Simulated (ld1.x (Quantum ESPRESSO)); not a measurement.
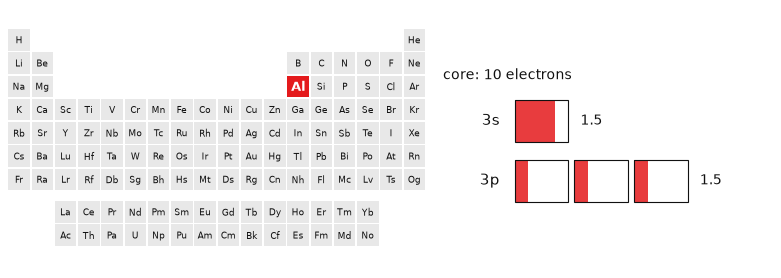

Left, the place of aluminium in the periodic table; right, the valence shells of the reference configuration: a box for each of the 2l + 1 orbitals, shaded by the share of the shell that is filled, with the electron count at the right.

# Pseudopotential generation: Al (part 1 of 2)

Aluminium (Al, Z = 13), core [Ne], reference valence 3s1.5 3p1.5, valence charge 3. Computed at this level: TM potential, PBEsol, scalar-relativistic, made with ld1.x (Quantum ESPRESSO) 7.5.

**Input**
```
 &input
   title='Al', zed=13., rel=1, dft='PBESOL', iswitch=3,
   config='[Ne] 3s1.5 3p1.5 3d-2',
   nld=3, rlderiv=1.90, eminld=-3.0, emaxld=5.0, deld=0.02
 /
 &inputp
   pseudotype=2, tm=.true., lloc=1,
   nlcc=.true., new_core_ps=.true.,
   file_pseudopw='Al.UPF', file_wfcaegen='ae.wfc', file_wfcncgen='nc.wfc', file_beta='beta', file_chi='chi'
 /
3
3S  1  0   1.50   0.00  1.52  1.52  0.0
3D  3  2  -2.00   0.20  1.68  1.68  0.0
3P  2  1   1.50   0.00  1.72  1.72  0.0
 &test
   configts(1)='3s1.5 3p1.5'
 /
```

**Input of the test run**
```
 &input
   title='Al', zed=13., rel=1, dft='PBESOL', iswitch=2,
   config='[Ne] 3s1.5 3p1.5 3d-2'
 /
 &test
   file_pseudo='Al.UPF', nconf=8,
   configts(1)='3s1.5 3p1.5',
   configts(2)='3s2 3p1',
   configts(3)='3s2 3p0',
   configts(4)='3s1 3p0',
   configts(5)='3s0 3p3',
   configts(6)='3s1 3p2',
   configts(7)='3s1 3p1',
   configts(8)='3s2 3p1.3'
 /
```

Command:
```bash
ld1.x < Al.in > Al.out
```

**The program's output**
```
     Program LD1 v.7.5
     --------------------------- All-electron run ----------------------------

     Al
     scalar relativistic calculation

     atomic number is 13.00
     dft =PBESOL   lsd =0 sic =0 latt =0  beta=0.20 tr2=1.0E-14
     Exchange-correlation= PBESOL
                           (   1   4  10   8   0   0   0)
     mesh =1135 r(mesh) = 100.48924 a.u. xmin = -7.00 dx = 0.01250
     1 Ry =  13.60569312 eV, c = 137.03599908

     n l     nl                  e(Ry)          e(Ha)          e(eV)
     1 0     1S 1( 2.00)      -110.8941       -55.4471     -1508.7916
     2 0     2S 1( 2.00)        -7.9953        -3.9977      -108.7817
     2 1     2P 1( 6.00)        -5.1793        -2.5896       -70.4674
     3 0     3S 1( 1.50)        -0.5983        -0.2992        -8.1404
     3 1     3P 1( 1.50)        -0.2220        -0.1110        -3.0201

     final scf error:  5.4E-15 reached in  22 iterations

     Etot =    -484.206374 Ry,    -242.103187 Ha,   -6587.963330 eV

     Ekin =     484.966897 Ry,     242.483449 Ha,    6598.310781 eV
     Encl =   -1158.367450 Ry,    -579.183725 Ha,  -15760.392054 eV
     Eh   =     224.993114 Ry,     112.496557 Ha,    3061.187269 eV
     Exc  =     -35.798935 Ry,     -17.899468 Ha,    -487.069326 eV

     normalization and overlap integrals

     s(1S/1S) =  1.000000  <r> =   0.1204  <r2> =    0.0195  r(max) =   0.0789
     s(2S/2S) =  1.000000  <r> =   0.6269  <r2> =    0.4712  r(max) =   0.4954
     s(2P/2P) =  1.000000  <r> =   0.6035  <r2> =    0.4631  r(max) =   0.4264
     s(3S/3S) =  1.000000  <r> =   2.5229  <r2> =    7.4244  r(max) =   2.0597
     s(3P/3P) =  1.000000  <r> =   3.3523  <r2> =   13.4771  r(max) =   2.6118

     ------------------------ End of All-electron run ------------------------

     --------------------- Generating NC pseudopotential ---------------------

      Generating local pot.: lloc=1, matching radius rcloc =   1.7200

      Computing core charge for nlcc:

       r > 1.33 : true rho core
      Core charge pseudized with two Bessel functions
      Integrated core pseudo-charge :   3.56

      Wfc   3S  rcut= 1.507  Using Troullier-Martins method

      Wfc   3D  rcut= 1.665  Using Troullier-Martins method

     ------------------- End of pseudopotential generation -------------------

     --------------------------- All-electron run ----------------------------

     Al
     scalar relativistic calculation

     atomic number is 13.00
     dft =PBESOL   lsd =0 sic =0 latt =0  beta=0.20 tr2=1.0E-14
     Exchange-correlation= PBESOL
                           (   1   4  10   8   0   0   0)
     mesh =1135 r(mesh) = 100.48924 a.u. xmin = -7.00 dx = 0.01250
     1 Ry =  13.60569312 eV, c = 137.03599908

     n l     nl                  e(Ry)          e(Ha)          e(eV)
     1 0     1S 1( 2.00)      -110.8941       -55.4471     -1508.7916
     2 0     2S 1( 2.00)        -7.9953        -3.9977      -108.7817
     2 1     2P 1( 6.00)        -5.1793        -2.5896       -70.4674
     3 0     3S 1( 1.50)        -0.5983        -0.2992        -8.1404
     3 1     3P 1( 1.50)        -0.2220        -0.1110        -3.0201

     final scf error:  5.4E-15 reached in  22 iterations

     Etot =    -484.206374 Ry,    -242.103187 Ha,   -6587.963330 eV

     Ekin =     484.966897 Ry,     242.483449 Ha,    6598.310781 eV
     Encl =   -1158.367450 Ry,    -579.183725 Ha,  -15760.392054 eV
     Eh   =     224.993114 Ry,     112.496557 Ha,    3061.187269 eV
     Exc  =     -35.798935 Ry,     -17.899468 Ha,    -487.069326 eV

     normalization and overlap integrals

     s(1S/1S) =  1.000000  <r> =   0.1204  <r2> =    0.0195  r(max) =   0.0789
     s(2S/2S) =  1.000000  <r> =   0.6269  <r2> =    0.4712  r(max) =   0.4954
     s(2P/2P) =  1.000000  <r> =   0.6035  <r2> =    0.4631  r(max) =   0.4264
     s(3S/3S) =  1.000000  <r> =   2.5229  <r2> =    7.4244  r(max) =   2.0597
     s(3P/3P) =  1.000000  <r> =   3.3523  <r2> =   13.4771  r(max) =   2.6118

     ------------------------ End of All-electron run ------------------------

     Computing logarithmic derivative in   1.89899
     Computing logarithmic derivative in   1.89899
     Computing the partial wave expansion
     R is outside the sphere for l=    0 j= 0.00
       no projector for channel:   1
     R is outside the sphere for l=    2 j= 0.00

     ---------------------- Testing the pseudopotential ----------------------

     Al
     scalar relativistic calculation

     atomic number is 13.00   valence charge is  3.00
     dft =PBESOL   lsd =0 sic =0 latt =0  beta=0.20 tr2=1.0E-14
     mesh =1135 r(mesh) = 100.48924 xmin = -7.00 dx = 0.01250

     n l     nl             e AE (Ry)        e PS (Ry)    De AE-PS (Ry)
     1 0     3S   1( 1.50)       -0.59831       -0.59831       -0.00000
     2 1     3P   1( 1.50)       -0.22197       -0.22197       -0.00000

     eps = 1.3E-15  iter =  9

     Etot =    -484.206374 Ry,    -242.103187 Ha,   -6587.963330 eV
     Etotps =    -8.547863 Ry,      -4.273932 Ha,    -116.299605 eV

     Ekin =       1.365485 Ry,       0.682742 Ha,      18.578369 eV
     Encl =      -6.723735 Ry,      -3.361867 Ha,     -91.481074 eV
     Ehrt =       2.788564 Ry,       1.394282 Ha,      37.940342 eV
     Ecxc =      -6.135701 Ry,      -3.067851 Ha,     -83.480466 eV
     (Ecc =      -4.832503 Ry,      -2.416251 Ha,     -65.749548 eV)
     Epseu=       0.157524 Ry,       0.078762 Ha,       2.143223 eV

     ---------------------- End of pseudopotential test ----------------------
```

**Output of the test run (extracts)**
```
     ---------------------- Testing the pseudopotential ----------------------

     Al
     scalar relativistic calculation

     atomic number is 13.00   valence charge is  3.00
     dft =PBESOL   lsd =0 sic =0 latt =0  beta=0.20 tr2=1.0E-14
     mesh =1135 r(mesh) = 100.48924 xmin = -7.00 dx = 0.01250

     n l     nl             e AE (Ry)        e PS (Ry)    De AE-PS (Ry)
     1 0     3S   1( 1.50)       -0.59831       -0.59831       -0.00000
     2 1     3P   1( 1.50)       -0.22197       -0.22197       -0.00000

     eps = 1.3E-15  iter =  9

     Etot =    -484.206374 Ry,    -242.103187 Ha,   -6587.963330 eV
     Etotps =    -8.547863 Ry,      -4.273932 Ha,    -116.299605 eV

     Ekin =       1.365485 Ry,       0.682742 Ha,      18.578369 eV
     Encl =      -6.723735 Ry,      -3.361867 Ha,     -91.481074 eV
     Ehrt =       2.788564 Ry,       1.394282 Ha,      37.940342 eV
     Ecxc =      -6.135701 Ry,      -3.067851 Ha,     -83.480466 eV
     (Ecc =      -4.832503 Ry,      -2.416251 Ha,     -65.749548 eV)
     Epseu=       0.157524 Ry,       0.078762 Ha,       2.143223 eV

     ---------------------- End of pseudopotential test ----------------------

     ---------------------- Testing the pseudopotential ----------------------

     Al
     scalar relativistic calculation

     atomic number is 13.00   valence charge is  3.00
     dft =PBESOL   lsd =0 sic =0 latt =0  beta=0.20 tr2=1.0E-14
     mesh =1135 r(mesh) = 100.48924 xmin = -7.00 dx = 0.01250

     n l     nl             e AE (Ry)        e PS (Ry)    De AE-PS (Ry)
     1 0     3S   1( 2.00)       -0.56703       -0.56702       -0.00001
     2 1     3P   1( 1.00)       -0.19767       -0.19774        0.00007

     eps = 7.7E-15  iter = 10

     Etot =    -484.392823 Ry,    -242.196412 Ha,   -6590.500101 eV
     Etotps =    -8.734298 Ry,      -4.367149 Ha,    -118.836182 eV
     dEtot_ae =      -0.186449 Ry
     dEtot_ps =      -0.186435 Ry,   Delta E=      -0.000014 Ry

     Ekin =       1.246349 Ry,       0.623175 Ha,      16.957447 eV
     Encl =      -6.880786 Ry,      -3.440393 Ha,     -93.617858 eV
     Ehrt =       2.882371 Ry,       1.441186 Ha,      39.216656 eV
     Ecxc =      -6.183572 Ry,      -3.091786 Ha,     -84.131789 eV
     (Ecc =      -4.832503 Ry,      -2.416251 Ha,     -65.749548 eV)
     Epseu=       0.201339 Ry,       0.100670 Ha,       2.739362 eV

     ---------------------- End of pseudopotential test ----------------------

     ---------------------- Testing the pseudopotential ----------------------

     Al
     scalar relativistic calculation

     atomic number is 13.00   valence charge is  3.00
     dft =PBESOL   lsd =0 sic =0 latt =0  beta=0.20 tr2=1.0E-14
     mesh =1135 r(mesh) = 100.48924 xmin = -7.00 dx = 0.01250

     n l     nl             e AE (Ry)        e PS (Ry)    De AE-PS (Ry)
     1 0     3S   1( 2.00)       -1.08588       -1.08549       -0.00039
     2 1     3P   1( 0.00)       -0.66343       -0.66326       -0.00017

     eps = 2.3E-16  iter =  6

     Etot =    -483.971232 Ry,    -241.985616 Ha,   -6584.764058 eV
     Etotps =    -8.312732 Ry,      -4.156366 Ha,    -113.100486 eV
     dEtot_ae =       0.235142 Ry
     dEtot_ps =       0.235131 Ry,   Delta E=       0.000011 Ry

     Ekin =       0.849061 Ry,       0.424530 Ha,      11.552062 eV
     Encl =      -5.094136 Ry,      -2.547068 Ha,     -69.309251 eV
     Ehrt =       1.512574 Ry,       0.756287 Ha,      20.579623 eV
     Ecxc =      -5.823037 Ry,      -2.911519 Ha,     -79.226461 eV
     (Ecc =      -4.832503 Ry,      -2.416251 Ha,     -65.749548 eV)
     Epseu=       0.242806 Ry,       0.121403 Ha,       3.303540 eV

     ---------------------- End of pseudopotential test ----------------------

     ---------------------- Testing the pseudopotential ----------------------

     Al
     scalar relativistic calculation

     atomic number is 13.00   valence charge is  3.00
     dft =PBESOL   lsd =0 sic =0 latt =0  beta=0.20 tr2=1.0E-14
     mesh =1135 r(mesh) = 100.48924 xmin = -7.00 dx = 0.01250

     n l     nl             e AE (Ry)        e PS (Ry)    De AE-PS (Ry)
     1 0     3S   1( 1.00)       -1.73825       -1.73812       -0.00013
     2 1     3P   1( 0.00)       -1.25982       -1.26017        0.00035

     eps = 3.0E-17  iter =  7

     Etot =    -482.562231 Ry,    -241.281115 Ha,   -6565.593628 eV
     Etotps =    -6.904080 Ry,      -3.452040 Ha,     -93.934792 eV
     dEtot_ae =       1.644143 Ry
     dEtot_ps =       1.643783 Ry,   Delta E=       0.000359 Ry

     Ekin =       0.496350 Ry,       0.248175 Ha,       6.753181 eV
     Encl =      -2.657281 Ry,      -1.328641 Ha,     -36.154152 eV
     Ehrt =       0.406413 Ry,       0.203206 Ha,       5.529525 eV
     Ecxc =      -5.313117 Ry,      -2.656559 Ha,     -72.288642 eV
     (Ecc =      -4.832503 Ry,      -2.416251 Ha,     -65.749548 eV)
     Epseu=       0.163556 Ry,       0.081778 Ha,       2.225296 eV

     ---------------------- End of pseudopotential test ----------------------

     ---------------------- Testing the pseudopotential ----------------------

     Al
     scalar relativistic calculation

     atomic number is 13.00   valence charge is  3.00
     dft =PBESOL   lsd =0 sic =0 latt =0  beta=0.20 tr2=1.0E-14
     mesh =1135 r(mesh) = 100.48924 xmin = -7.00 dx = 0.01250

     n l     nl             e AE (Ry)        e PS (Ry)    De AE-PS (Ry)
     1 0     3S   1( 0.00)       -0.67831       -0.67821       -0.00010
     2 1     3P   1( 3.00)       -0.28420       -0.28395       -0.00025

     eps = 2.3E-15  iter = 16

     Etot =    -483.628053 Ry,    -241.814026 Ha,   -6580.094872 eV
     Etotps =    -7.969403 Ry,      -3.984701 Ha,    -108.429245 eV
     dEtot_ae =       0.578321 Ry
     dEtot_ps =       0.578461 Ry,   Delta E=      -0.000140 Ry

     Ekin =       1.784341 Ry,       0.892170 Ha,      24.277190 eV
     Encl =      -6.305862 Ry,      -3.152931 Ha,     -85.795620 eV
     Ehrt =       2.571819 Ry,       1.285910 Ha,      34.991382 eV
     Ecxc =      -6.019700 Ry,      -3.009850 Ha,     -81.902197 eV
     (Ecc =      -4.832503 Ry,      -2.416251 Ha,     -65.749548 eV)

     ---------------------- End of pseudopotential test ----------------------

     ---------------------- Testing the pseudopotential ----------------------

     Al
     scalar relativistic calculation

     atomic number is 13.00   valence charge is  3.00
     dft =PBESOL   lsd =0 sic =0 latt =0  beta=0.20 tr2=1.0E-14
     mesh =1135 r(mesh) = 100.48924 xmin = -7.00 dx = 0.01250

     n l     nl             e AE (Ry)        e PS (Ry)    De AE-PS (Ry)
     1 0     3S   1( 1.00)       -0.62700       -0.62699       -0.00001
     2 1     3P   1( 2.00)       -0.24428       -0.24421       -0.00008

     eps = 9.0E-15  iter = 12

     Etot =    -484.016592 Ry,    -242.008296 Ha,   -6585.381214 eV
     Etotps =    -8.358061 Ry,      -4.179030 Ha,    -113.717208 eV
     dEtot_ae =       0.189782 Ry
     dEtot_ps =       0.189803 Ry,   Delta E=      -0.000021 Ry

     Ekin =       1.495330 Ry,       0.747665 Ha,      20.344995 eV
     Encl =      -6.576571 Ry,      -3.288285 Ha,     -89.478801 eV
     Ehrt =       2.706735 Ry,       1.353368 Ha,      36.827013 eV
     Ecxc =      -6.092854 Ry,      -3.046427 Ha,     -82.897503 eV
     (Ecc =      -4.832503 Ry,      -2.416251 Ha,     -65.749548 eV)
     Epseu=       0.109299 Ry,       0.054649 Ha,       1.487088 eV

     ---------------------- End of pseudopotential test ----------------------
```

(Continued in part 2.) Outcome of the run: generated.

Timing: the calculation behind this took 0.7 s (wall time) on one thread (processor not recorded).
